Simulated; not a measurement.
# Amorphous Zn₀.₇₅Cd₀.₂₅Te₀.₂₈S₀.₇₂: pair distribution functions

Amorphous Zn₀.₇₅Cd₀.₂₅Te₀.₂₈S₀.₇₂ at 4.60 g/cm³. 64 atoms were melted at 2500 K with the Stillinger–Weber potential of Zhou and co-workers (2013) and cooled to 300 K at 100 K/ps; the structure is a snapshot at 300 K. The density was set from the start. g(r) compares the number of pairs at each distance with that of a uniform spread of atoms; distances are smeared by 0.05 Å. Other pairs aren't drawn.

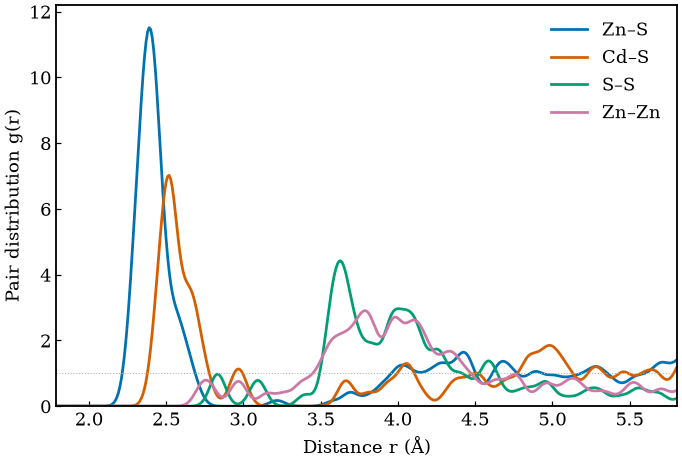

The Zn–S bonds average 2.43 Å, with a spread of 0.10 Å, and no Zn–S pair lies between 2.70 and 3.22 Å, so neighbours can be counted without a choice of cutoff: 2.88 for each Zn atom on average. Its Te neighbours aren't counted here. The Cd–S bonds average 2.61 Å, with a spread of 0.15 Å, and no Cd–S pair lies between 2.99 and 3.64 Å, so neighbours can be counted without a choice of cutoff: 2.25 for each Cd atom on average. Its Te neighbours aren't counted here. The curves end at 5.8 Å, half the width of the periodic box.

Values given without a source come from calculations.

Measured cost: 15 s on 4 threads of AMD EPYC 9R14 (Zen 4), shared host (SCF, LDA, Zn24Cd8Te9S23, 64 atoms, k-mesh 1×1×1, cutoff 420 eV).
